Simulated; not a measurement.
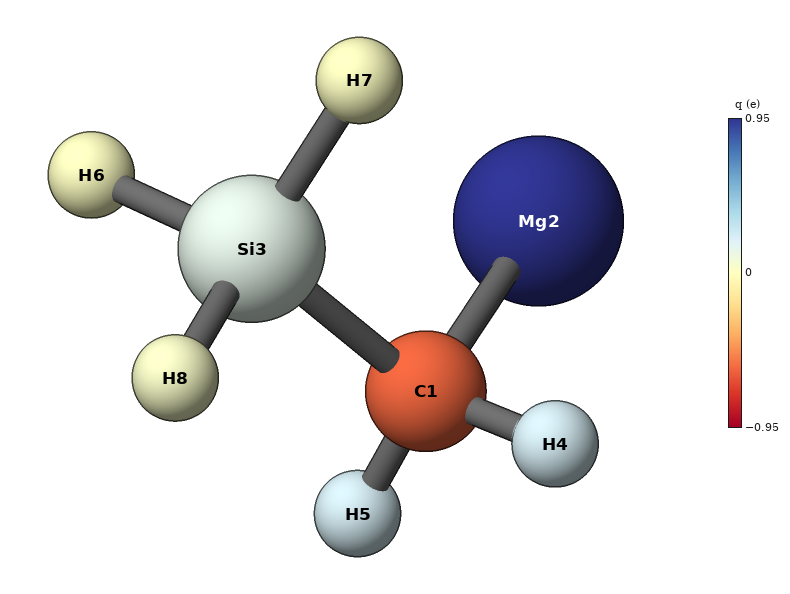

Atoms are coloured by their Mulliken charges. The species has charge +1 and is a spin singlet. The geometry was computed by an optimisation with PBE0-D4/def2-TZVP. No frequency run is at hand to confirm it as a minimum. Properties computed with RKS PBE0-D4/def2-TZVP.

List the Mulliken charges.

```tsv
atom	value (e)
C1	−0.58
Mg2	0.95
Si3	0.15
H4	0.22
H5	0.22
H6	0.01
H7	0.01
H8	0.03
```

Mulliken values depend strongly on the basis set and can even reverse the polarity of a bond.

Timing: the PBE0-D4/def2-TZVP run behind this (8 atoms in its input) took 12 s of wall time on 2 threads of Arm Neoverse V2. The host was shared, and the program was a development build.
